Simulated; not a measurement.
**Single-point calculation, with input and output: MgGeSb₂**

MgGeSb₂ (R3m, 4 atoms in the cell), set up with DFT, HSE06, plane waves, PAW.

The structure was built on a prototype by a generator; it need not be a known phase. The geometry comes from this level: r2SCAN.

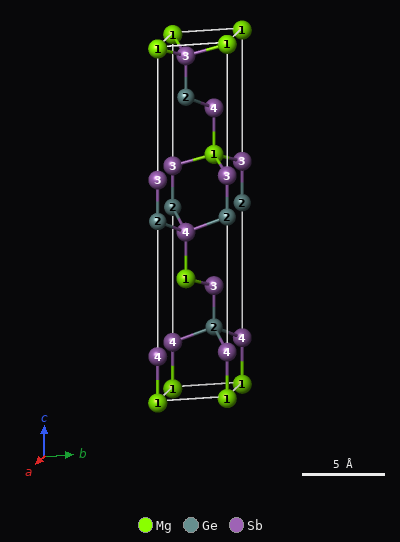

**Figure 1.** The structure as given in the input (ball-and-stick view of the cell 3 times as large as that of the calculation, set on its symmetry axes, seen slightly off an axis; atoms are numbered from 1 in the order of the input). Near neighbours in the crystal (not all of them lie inside the picture): Mg has 4 Sb at 2.71 to 2.90 Å; Ge has 4 Sb at 2.59 to 2.79 Å; Sb has 1 Ge at 2.59 Å and 3 Mg at 2.71 Å; Sb has 3 Ge at 2.79 Å and 1 Mg at 2.90 Å.

### Outcome

| quantity | value |
| --- | --- |
| outcome | refused by the program |
| space group (tolerance 0.01 Å) | R3m (160) |
| hardware | 4 CPU threads, shared host |

### What went wrong

Some settings of this run were drawn to be unusual or wrong. The program refused the input: “inconsistent input (total_charge): 100 leaves -46.000 electrons of the 54 valence electrons — a charged cell must keep at least one electron”

### The input
```yaml
crystal:
  lattice:
    - [2.2368272248, 1.2914328004, 7.3713003762]
    - [-2.2368272248, 1.2914328004, 7.3713003762]
    - [0.0, -2.5828656008, 7.3713003762]
  atoms:
    - { symbol: Mg, position: [1.0058516103, 0.0058516103, 0.0058516103] }
    - { symbol: Ge, position: [0.4932466676, 0.4932466676, 0.4932466676] }
    - { symbol: Sb, position: [0.3763498914, 0.3763498914, 0.3763498914] }
    - { symbol: Sb, position: [0.8745518306, 0.8745518306, 0.8745518306] }
kpoints:
  mp_grid: { grid: [4, 4, 4] }
hamiltonian:
  xc: hse06
scf:
  occupations: { method: fermi_dirac, width: 0.02 }
  n_extra_bands: 5
  max_iter: 81
output:
  forces: true
  stress: true
  eigenvalues: true
total_charge: 100
```

Run as:
```bash
dft run input.yaml --threads 4 --pin off --max-ram 3686MiB --backend cpu --events-out ev --progress --plain --runs-dir out
```

### The program's output
```
Error: inconsistent input (total_charge): 100 leaves -46.000 electrons of the 54 valence electrons — a charged cell must keep at least one electron
```

The run behind this (4 atoms in its input) lasted 0.66 s of wall time on 4 threads (processor not recorded). The program was a development build.
